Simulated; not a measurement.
**Ti: single-point calculation**

System: Ti (P6₃/mmc, 2 atoms in the cell).
Method: DFT r2SCAN, scalar-relativistic, plane waves, PAW, no spin polarisation.

The structure was built on a prototype by a generator; it need not be a known phase. Figures and captions count atoms from 1; the log counts them from 0 in places.

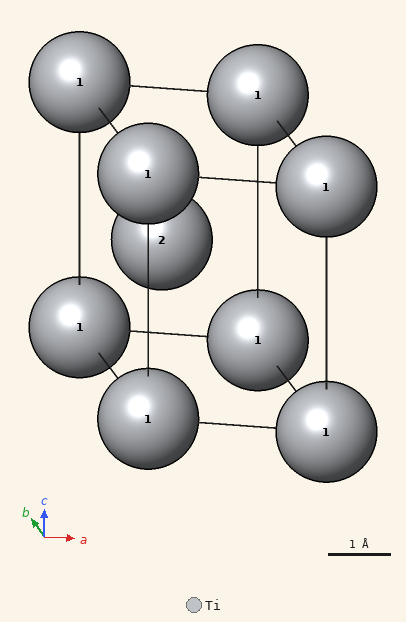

Figure 1. The structure as given in the input (spheres-only view of the cell of the calculation, seen at an oblique angle; atoms are numbered from 1 in the order of the input).

The input
```yaml
crystal:
  lattice:
    - [2.921697, 0.0, 0.0]
    - [-1.460848, 2.530264, 0.0]
    - [0.0, 0.0, 4.771111]
  atoms:
    - { symbol: Ti, position: [0.0, 0.0, 0.0] }
    - { symbol: Ti, position: [0.33333333, 0.66666667, 0.5] }
basis:
  ecutwfc: 500
kpoints:
  mp_grid: { grid: [9, 9, 4] }
hamiltonian:
  xc: r2scan
scf:
  occupations: { method: gaussian, width: 0.1 }
output:
  forces: true
  stress: true
  eigenvalues: true
```

Run on 1 thread of Intel Xeon (Granite Rapids), 64 GiB of memory available, shared host.

Run as:
```bash
dft run input.yaml --threads 1 --pin off --max-ram 2560MiB --backend cpu --events-out ev --progress --plain --runs-dir out
```

Log
```
Engine: dft, x86_64-unknown-linux-gnu
Pseudopotentials: kind: paw
Pseudopotential: Ti, paw, valence charge 12, recommended cutoff 500 eV (meta_gga), Ti.paw
Functional definition: r2SCAN
  parameter k0 = 0.174
  parameter k1 = 0.065
  parameter a1 = 4.9479
  exchange = r2scan_x(k0 = k0, k1 = k1, a1 = a1)
  correlation = r2scan_c
Crystal: 2 atoms, lattice volume = 35.271 Å³
Basis set: ecut = 500 eV, 917 PW (Γ), exchange–correlation on 96×96×144 points (64 copies of the dense FFT grid, shifted against one another)
Bands: 16, of which v1, the nominal top of the filled ones, is band 12 counted from 1 (11 counted from 0)
Symmetry: 24 space group operations
Space group: P63/mmc (ITA 194), of the structure as read, at distance tolerance 3.3e-5 Å
k-points: 36 of 324
Non-local potential: Ti, projectors of the file, l = 0: 3, l = 1: 2, l = 2: 3, l = 3: 1
PAW form: soft (Blöchl's): semilocal exchange-correlation on the pseudo side does not see the compensation charge
PAW frozen core: Ti, regenerated for the run's functional (the file was generated under x = pbe(κ = 0.804, μ = 0.2195149727645171), c = pbe(β = 0.06672455060314922))
PAW one-centre angular grid: Ti, 590 points (default); XC on 160 Gauss nodes
Initial density: superposition of atomic densities (neutral atoms: chi_scale 0, normalization atom), corrected by the library's trained network
Initial wavefunctions: pseudopotential atomic-orbital guess
Functional: x = r2scan, c = r2scan; τ floored in thin density (d = 2e-4 eV/Å³)
SCF iter   1: F=—  HF=-5008.697195 eV  |F-HF|=—  |Δ(HF+E_count)|=         —  Δρ=1.66e-2  dr2=8.55e-2  dr2_τ=1.52e-2  ethr=1.77e-3  ⟨swp⟩=3.4  Hψ=2378  notcnv=0
preconditioner: auto → none  [metal: Δε(μ)=0.084 eV  Ē_g=3.114 eV  σ=0.100 eV  W_gap=0.40  n_scr=8 (ndim 8)  ℏωp=17.7 eV  f_vac=0.000  D(μ)=1.53/eV (n_scr^D=10)  sad-step TF]
SCF iter   2: F=—  HF=-5008.736447 eV  |F-HF|=—  |Δ(HF+E_count)|=   3.93e-2  Δρ=5.96e-3  dr2=1.06e-2  dr2_τ=8.30e-4  ethr=3.56e-4  ⟨swp⟩=2.7  Hψ=1348  notcnv=0  defer=2
SCF iter   3: F=—  HF=-5008.736877 eV  |F-HF|=—  |Δ(HF+E_count)|=   4.30e-4  Δρ=1.67e-3  dr2=4.01e-4  dr2_τ=1.04e-4  ethr=4.40e-5  ⟨swp⟩=3.0  Hψ=1105  notcnv=0  defer=2
SCF iter   4: F=—  HF=-5008.737474 eV  |F-HF|=—  |Δ(HF+E_count)|=   5.96e-4  Δρ=3.48e-4  dr2=1.70e-5  dr2_τ=1.83e-6  ethr=1.67e-6  ⟨swp⟩=2.1  Hψ=926  notcnv=0  defer=2
SCF iter   5: F=—  HF=-5008.737502 eV  |F-HF|=—  |Δ(HF+E_count)|=   2.88e-5  Δρ=1.56e-5  dr2=3.19e-8  dr2_τ=4.76e-9  ethr=7.07e-8  ⟨swp⟩=2.4  Hψ=958  notcnv=0  defer=2
SCF iter   6: F=-5008.737502 eV  HF=-5008.737502 eV  |F-HF|=2.40e-9  |Δ(HF+E_count)|=   1.66e-8  Δρ=3.66e-6  dr2=3.68e-9  dr2_τ=1.70e-10  ethr=1.33e-10  ⟨swp⟩=2.2  Hψ=1993  notcnv=0
the search or the solves at the SCF's close seem to have found levels that the self-consistency loop had missed (the run counts 1). By its estimate they hold under 1e-12 electrons; where the run keeps them, the occupations were computed again with them
SCF 1 converged in 6 iterations: F = -5008.737502 eV  dr2 = 3.68e-9
  greatest PAW one-centre occupation: 1.000 electrons in one spin orbital (limit 2), on the Ti atom at site 1 (counted from 0), in its partial waves of l = 1
```

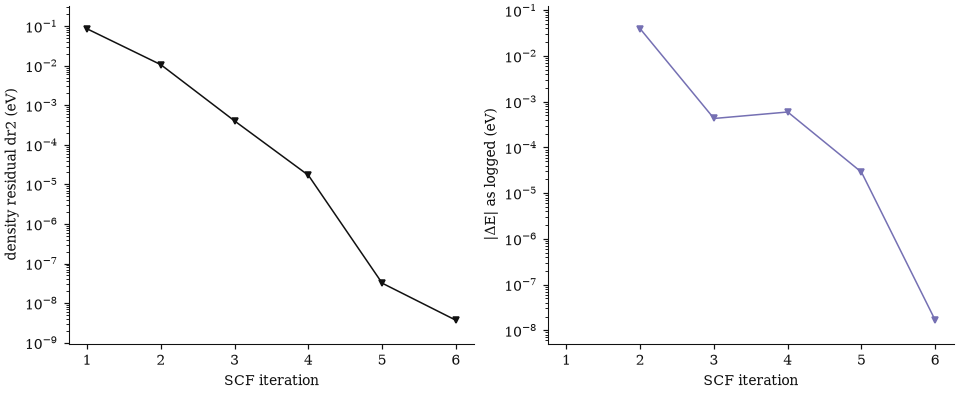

Figure 2. Convergence of the self-consistent field: density residual dr2 and size of the energy change against the SCF iteration. The residual falls at every step.

```
SCF converged after 6 iterations
Free energy (F): -5008.737502 eV
Harris-Foulkes:  -5008.737502 eV  (|F-HF|=2.40e-9)
Internal energy: -5008.729824 eV  (E = F + TS)
E sigma→0 (E₀):  -5008.733663 eV
Entropy (-TS):   -0.007678 eV (-3.839 meV/atom)
Fermi energy:    13.128145 eV
--- Per-component energies (eV) ---
  E_band       = -347.617782
  E_kinetic    = 543.806686
  E_local      = -1634.838974  (includes V_loc(G=0)·N_el)
  E_nonlocal   = 14.381943
  E_hartree    = 667.757500
  E_xc         = -185.388974
  E_vxc        = -264.951494  (∫ρ·V_xc dr)
  E_paw        = -2113.171371  (= ΣΔE_a)
  E_vpaw       = -359.754320  (= ΣTr[D̂ρ^β])
  E_aug_tail   = 0.000164  (compensation charges beyond the density's cutoff)
  E_vtau       = 18.220078  (kinetic-family band-sum trace: ∫τ·v_τ [+ j·A + Jᵃ·Aᵃ] dr)
  E_ewald      = -2300.769885
  E_core_change = -0.506914  (= ΣΔE_core)
  E_smearing   = -0.007678  (= −TS)
  E_closure    = -0.000000  (closes the sum)
  Σ components = -5008.737502   (vs F -5008.737502, Δ=0.00e0)
--- Forces (eV/Å), atoms counted from 1 ---
  atom   1  Ti     0.00000000     0.00000000     0.00000000
  atom   2  Ti     0.00000000    -0.00000000     0.00000000
  max |Σ_I F_I| component: 3.70e-17 eV/Å
--- Stress (GPa, compression-positive) ---
       -0.773234       0.000000       0.000000
        0.000000      -0.773234       0.000000
        0.000000       0.000000      -4.742659
  P = ⅓ Tr σ = -2.0964 GPa (-20.964 kbar)
--- Band table (eV; the first three rows and the last of 36) ---
  k-point 0: bands = ["-46.1118", "-45.9920", "-21.6093", "-20.9880", "-20.9880", "-20.9522", "-20.9049", "-20.9049", "6.5620", "10.3215", "13.4069", "13.9245", "14.0557", "14.0557", "14.5189", "14.5189"]
  k-point 1: bands = ["-46.0944", "-46.0097", "-21.5162", "-21.0516", "-20.9758", "-20.9758", "-20.9171", "-20.9171", "7.0735", "9.8557", "12.9904", "13.6534", "13.9572", "13.9572", "14.3160", "14.3160"]
  k-point 2: bands = ["-46.0522", "-46.0522", "-21.2870", "-21.2870", "-20.9465", "-20.9465", "-20.9465", "-20.9465", "8.4204", "8.4204", "13.1031", "13.1031", "14.0157", "14.0157", "14.0157", "14.0157"]
  k-point 35: bands = ["-45.9627", "-45.9627", "-21.4422", "-21.4422", "-21.2914", "-21.2914", "-21.0507", "-21.0507", "11.8844", "11.8844", "12.1235", "12.1235", "12.8237", "12.8237", "14.9394", "14.9394"]
```

Results in brief

- outcome: converged
- space group (tolerance 0.01 Å): P6₃/mmc (194)
- electrons treated: 24
- free energy: −5008.7375 eV
- Fermi energy: 13.128 eV
- gap on the k-point mesh: none (metallic)
- pressure: −2.10 GPa
- largest force (length of the vector): under 0.001 eV/Å
- wall time: 2 s
- peak memory: 0.45 GiB
